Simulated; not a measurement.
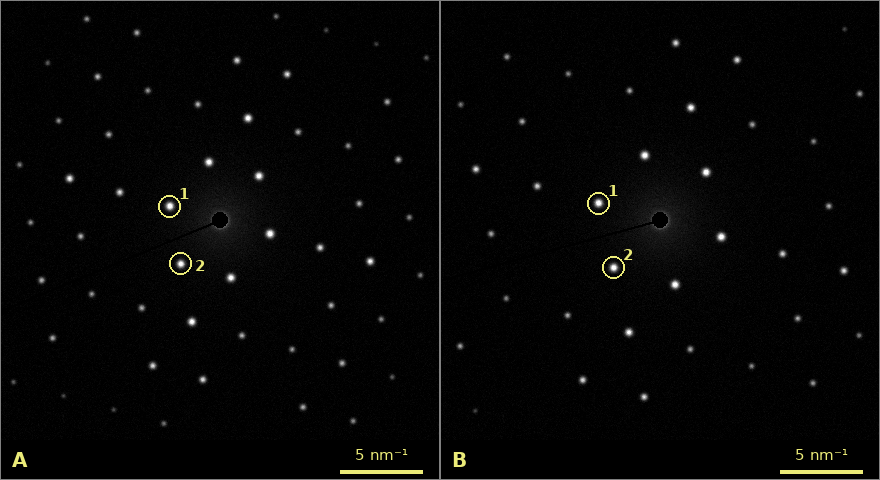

Kinematic electron diffraction patterns (300 kV, B = 0.5 Å², same scale) along [101] of the run's own cell, for the start and the end of one relaxation of ZnF with DFT PBE, scalar-relativistic, plane waves, PAW. k mesh 12×12×8. The start is a generated model structure, and the relaxation ends in the nearest stationary point of its symmetry, not necessarily the ground state. Spot 1 is 0 -1 0 and spot 2 is 1 -1 -1 in both.

Start structure:

```
Zn F
1.0
     3.62141    0.00000    0.00000
    -1.81071    3.13623    0.00000
     0.00000    0.00000    5.90445
Zn F
2 2
Cartesian
  0.0000 2.0908 0.0245
  1.8107 1.0454 2.9767
  0.0000 2.0908 2.2316
  1.8107 1.0454 5.1838
```

**Which pattern belongs to the start structure, and which to the relaxed one?**

A is the start: its cell gives d(1) = 3.136 Å, d(2) = 2.770 Å and an angle of 63.8°. B is the relaxed structure, with d(1) = 2.561 Å (-18.3 %), d(2) = 2.455 Å (-11.4 %) and 61.4°.

**Summarise the relaxation behind the change.**

The volume changed by -2.9 % to 16.29 Å³ an atom; with the mean shift removed, the atoms moved by up to 0.07 Å relative to the cell; the space group stayed P6_3mc (No. 186); the free energy fell by 96 meV an atom. Relaxed cell: a = 2.957 Å, b = 2.957 Å, c = 8.600 Å, α = 90.00°, β = 90.00°, γ = 120.00°.

The PBE cell relaxation behind this (4 atoms in its input) took 8.7 min on one thread of Intel Xeon Platinum 8259CL (Skylake/Cascade Lake), with a peak memory of 0.51 GiB. The command was `dft run input.yaml --threads 1 --pin off --max-ram 2560MiB --backend cpu --events-out ev --progress --plain --runs-dir out`. The host was shared, and the program was a development build.
